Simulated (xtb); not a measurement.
# Frequency calculation, with input and output: CH7B2FSi (part 1 of 2)

System: CH7B2FSi, SMILES CB([SiH3])BF.
Method: GFN2-xTB (xtb 6.7.1 later snapshot).

The geometry was optimised with GFN2-xTB.

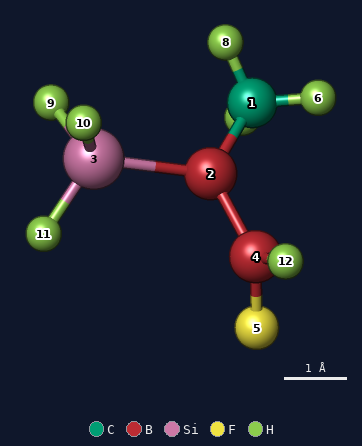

**Figure 1.** The input geometry (ball-and-stick view, seen at a tilt; atoms are numbered from 1 in the order of the input).

Input (start.xyz)
```
12

C     -0.525251     1.464162     0.555747
B     -0.010245     0.199487    -0.234329
Si     0.274044    -1.446691     0.825658
B      0.344694     0.133528    -1.831398
F     -0.514022    -0.250264    -2.773660
H     -0.272021     2.421355     0.102583
H     -1.617032     1.404207     0.548734
H     -0.234932     1.496054     1.605060
H     -0.517732    -1.474606     2.068093
H      1.678361    -1.568056     1.254047
H     -0.040563    -2.710198     0.141874
H      1.434708     0.331022    -2.262398
```

File detailed.inp
```
$hess
   sccacc=30
$end
```

Run on 1 thread of Arm Neoverse V1, 24 GiB of memory available, shared host.

Command:
```bash
xtb start.xyz --gfn 2 --hess -I detailed.inp | tee out.txt
```

Output
```
* xtb version 6.7.1
   ID    Z sym.   atoms
    1    6 C      1
    2    5 B      2, 4
    3   14 Si     3
    4    9 F      5
    5    1 H      6-12

           -------------------------------------------------
          |                Calculation Setup                |
           -------------------------------------------------

          program call               : xtb start.xyz --gfn 2 --hess -I detailed.inp
          coordinate file            : start.xyz
          omp threads                :                     1

           -------------------------------------------------
          |                 G F N 2 - x T B                 |
           -------------------------------------------------

      * Hamiltonian:
        H0-scaling (s, p, d)           1.850000    2.230000    2.230000
        zeta-weighting                 0.500000
      * Dispersion:
        s8                             2.700000
        a1                             0.520000
        a2                             5.000000
        s9                             5.000000
      * Repulsion:
        kExp                           1.500000    1.000000
        rExp                           1.000000
      * Coulomb:
        alpha                          2.000000
        third order                    shell-resolved
        anisotropic                    true
        a3                             3.000000
        a5                             4.000000
        cn-shift                       1.200000
        cn-exp                         4.000000
        max-rad                        5.000000

          ...................................................
          :                      SETUP                      :
          :.................................................:
          :  # basis functions                  33          :
          :  # atomic orbitals                  32          :
          :  # shells                           18          :
          :  # electrons                        28          :
          :  max. iterations                   250          :
          :  Hamiltonian                  GFN2-xTB          :
          :  restarted?                      false          :
          :  GBSA solvation                  false          :
          :  PC potential                    false          :
          :  electronic temp.          300.0000000     K    :
          :  accuracy                    1.0000000          :
          :  -> integral cutoff          0.2500000E+02      :
          :  -> integral neglect         0.1000000E-07      :
          :  -> SCF convergence          0.1000000E-05 Eh   :
          :  -> wf. convergence          0.1000000E-03 e    :
          :  Broyden damping             0.4000000          :
          :  net charge                          0          :
          :  unpaired electrons                  0          :
          ...................................................

 iter      E             dE          RMSdq      gap      omega  full diag
   1    -14.5665459 -0.145665E+02  0.100E+01    2.57       0.0  T
   2    -14.7395343 -0.172988E+00  0.692E+00    2.21       1.0  T
   3    -14.7394869  0.474857E-04  0.307E+00    2.69       1.0  T
   4    -14.7506173 -0.111304E-01  0.203E+00    2.30       1.0  T
   5    -14.7650357 -0.144184E-01  0.964E-01    2.52       1.0  T
   6    -14.7654787 -0.442991E-03  0.458E-01    2.49       1.0  T
   7    -14.7665522 -0.107347E-02  0.214E-01    2.56       1.0  T
   8    -14.7666302 -0.780378E-04  0.649E-02    2.57       1.0  T
   9    -14.7666376 -0.739764E-05  0.173E-02    2.57       1.7  T
  10    -14.7666378 -0.173253E-06  0.404E-03    2.57       7.1  T
  11    -14.7666378 -0.329843E-07  0.148E-03    2.57      19.6  T
  12    -14.7666378 -0.397936E-08  0.436E-04    2.57      66.2  T
  13    -14.7666378  0.182137E-09  0.514E-04    2.57      56.1  T

   *** convergence criteria satisfied after 13 iterations ***

         #    Occupation            Energy/Eh            Energy/eV
      -------------------------------------------------------------
         1        2.0000           -0.7898222             -21.4922
       ...           ...                  ...                  ...
         8        2.0000           -0.4749790             -12.9248
         9        2.0000           -0.4720331             -12.8447
        10        2.0000           -0.4511078             -12.2753
        11        2.0000           -0.4223067             -11.4915
        12        2.0000           -0.4209194             -11.4538
        13        2.0000           -0.3996303             -10.8745
        14        2.0000           -0.3658832              -9.9562 (HOMO)
        15                         -0.2713710              -7.3844 (LUMO)
        16                         -0.2338765              -6.3641
        17                         -0.1713944              -4.6639
        18                         -0.1593799              -4.3369
        19                         -0.1440184              -3.9189
       ...                                ...                  ...
        32                          0.7173655              19.5205
      -------------------------------------------------------------
                  HL-Gap            0.0945122 Eh            2.5718 eV
             Fermi-level           -0.3186271 Eh           -8.6703 eV

 SCC (total)                   0 d,  0 h,  0 min,  0.006 sec
 SCC setup                      ...        0 min,  0.000 sec (  1.260%)
 Dispersion                     ...        0 min,  0.000 sec (  0.817%)
 classical contributions        ...        0 min,  0.000 sec (  0.175%)
 integral evaluation            ...        0 min,  0.001 sec ( 12.480%)
 iterations                     ...        0 min,  0.003 sec ( 58.288%)
 molecular gradient             ...        0 min,  0.001 sec ( 25.599%)
 printout                       ...        0 min,  0.000 sec (  1.175%)

         :::::::::::::::::::::::::::::::::::::::::::::::::::::
         ::                     SUMMARY                     ::
         :::::::::::::::::::::::::::::::::::::::::::::::::::::
         :: total energy             -14.637356197595 Eh    ::
         :: gradient norm              0.000037094524 Eh/a0 ::
         :: HOMO-LUMO gap              2.571807741058 eV    ::
         ::.................................................::
         :: SCC energy               -14.766622696289 Eh    ::
         :: -> isotropic ES            0.051001148498 Eh    ::
         :: -> anisotropic ES          0.004213902620 Eh    ::
         :: -> anisotropic XC         -0.000681999778 Eh    ::
         :: -> dispersion             -0.006113295188 Eh    ::
         :: repulsion energy           0.129266498694 Eh    ::
         :: add. restraining           0.000000000000 Eh    ::
         :: total charge               0.000000000000 e     ::
         :::::::::::::::::::::::::::::::::::::::::::::::::::::

           -------------------------------------------------
          |                Numerical Hessian                |
           -------------------------------------------------
step length          :   0.00500
SCC accuracy         :  30.00000
Hessian scale factor :   1.00000
frozen atoms in %    :   0.00000    0
RMS gradient         :   0.00004
estimated CPU  time      0.00 min

writing file <hessian>, containing the non-mass-weighted Hessian matrix in atomic units (Eₕ/Bohr²).

 projected vibrational frequencies (cm⁻¹)
eigval :       -0.00    -0.00    -0.00     0.00     0.00     0.00
eigval :       30.84    77.19    91.78   135.60   177.92   219.18
eigval :      351.69   480.76   502.94   530.64   684.11   757.61
eigval :      797.29   805.95   812.39   836.22   995.18  1049.04
eigval :     1071.26  1237.37  1375.40  1466.97  1499.04  2192.28
eigval :     2195.62  2219.81  2488.55  2964.90  3005.06  3015.99
           -------------------------------------------------
          |                Property Printout                |
           -------------------------------------------------

    * Orbital Energies and Occupations

         #    Occupation            Energy/Eh            Energy/eV
      -------------------------------------------------------------
         1        2.0000           -0.7898226             -21.4922
         2        2.0000           -0.7086327             -19.2829
         3        2.0000           -0.5848921             -15.9157
         4        2.0000           -0.5293418             -14.4041
         5        2.0000           -0.5064567             -13.7814
         6        2.0000           -0.4988869             -13.5754
         7        2.0000           -0.4849091             -13.1950
         8        2.0000           -0.4749795             -12.9249
         9        2.0000           -0.4720341             -12.8447
        10        2.0000           -0.4511101             -12.2753
        11        2.0000           -0.4223066             -11.4915
        12        2.0000           -0.4209193             -11.4538
        13        2.0000           -0.3996337             -10.8746
        14        2.0000           -0.3658871              -9.9563 (HOMO)
        15                         -0.2713769              -7.3845 (LUMO)
        16                         -0.2338812              -6.3642
        17                         -0.1713944              -4.6639
        18                         -0.1593804              -4.3370
        19                         -0.1440200              -3.9190
        20                         -0.0809991              -2.2041
        21                         -0.0608075              -1.6547
        22                          0.1791030               4.8736
        23                          0.1942299               5.2853
        24                          0.1999206               5.4401
        25                          0.2776413               7.5550
       ...                                ...                  ...
        32                          0.7173651              19.5205
      -------------------------------------------------------------
                  HL-Gap            0.0945102 Eh            2.5718 eV
             Fermi-level           -0.3186320 Eh           -8.6704 eV

     #   Z          covCN         q      C6AA      α(0)
     1   6          3.674    -0.189    24.484     7.090
     2   5          2.798     0.110    19.633     7.405
     3  14          3.684     0.399    99.792    19.138
     4   5          2.620     0.289    17.517     7.080
     5   9          0.722    -0.283    12.132     4.113
     6   1          0.925     0.034     2.536     2.490
     7   1          0.924     0.061     2.187     2.313
     8   1          0.925     0.037     2.493     2.469
     9   1          0.915    -0.117     6.196     3.893
    10   1          0.916    -0.118     6.260     3.913
    11   1          0.916    -0.123     6.448     3.972
    12   1          0.932    -0.099     5.525     3.675

 Mol. C6AA /au·bohr⁶  :       1697.117361
 Mol. C8AA /au·bohr⁸  :      52117.987013
 Mol. α(0) /au        :         67.552218

Wiberg/Mayer (AO) data.
largest (>0.10) Wiberg bond orders for each atom

 ---------------------------------------------------------------------------
     #   Z sym  total        # sym  WBO       # sym  WBO       # sym  WBO
```

Run time: the xtb run behind this (12 atoms in its input) needed 0.25 s (wall time) on one thread of Arm Neoverse V1. The machine was shared, so the time is rough.
